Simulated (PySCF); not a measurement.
C₆H₉NO, SMILES COC1(C#N)CCC1, geometry in Å:

```xyz
17

C      2.2605    -0.5820     0.3813
O      1.1829    -0.7909    -0.4938
C      0.1218     0.0881    -0.3332
C      0.5311     1.4787    -0.6166
N      0.8664     2.5653    -0.8333
C     -0.7304     0.0036     0.9665
C     -1.9940     0.0862     0.0912
C     -1.1399    -0.3087    -1.1261
H      2.7208     0.4123     0.2363
H      1.9538    -0.6761     1.4393
H      3.0096    -1.3534     0.1615
H     -0.5965    -0.9994     1.3982
H     -0.5719     0.7648     1.7427
H     -2.8323    -0.5731     0.3541
H     -2.3715     1.1162     0.0126
H     -1.1033    -1.3970    -1.2769
H     -1.3127     0.1909    -2.0887
```

Simulated rotational absorption lines between 2 and 8 GHz at 1.5 K: rigid rotor with the equilibrium constants and dipole of one optimised conformer (PBE0-D3(BJ)/def2-SVP, PySCF 2.14.0), commonest isotopes; no centrifugal distortion, hyperfine structure, internal rotation or nuclear-spin weights; lines within 1 MHz of each other are summed. Lines of different type are drawn apart.

Question: What are the rotational constants, and what kind of rotor is it?

Answer: Rotational constants A, B, C = 2.679, 2.024, 1.470 GHz; Ray's κ = −0.08, an asymmetric top midway between the limits.

Question: Assign the strongest lines, as J(Ka,Kc).

Answer:
```tsv
GHz	upper	lower	type	relative intensity
7.09	2(1,2)	1(0,1)	b	1.00
6.10	2(0,2)	1(1,1)	b	0.47
4.15	1(1,1)	0(0,0)	b	0.27
5.83	4(2,3)	4(1,4)	b	0.24
```

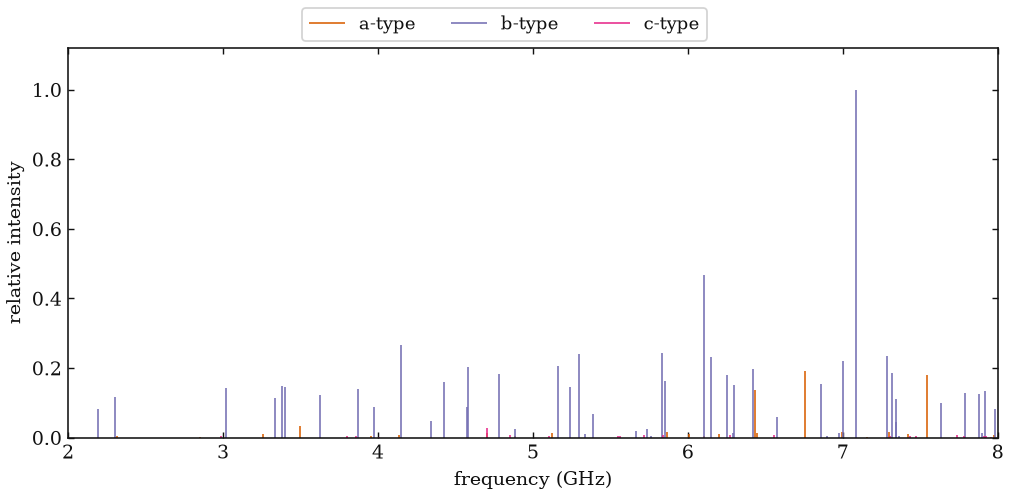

Caveats: coarse grid, loose stop and no frequency check, small forces are noise and the end may be a saddle.

Cost: the PBE0-D3(BJ)/def2-SVP geometry optimisation behind this (17 atoms in its input) took 4.6 min (wall time) on one thread of Intel Xeon at 2.5 GHz, with a peak memory of 0.72 GiB. The host was shared with other jobs.
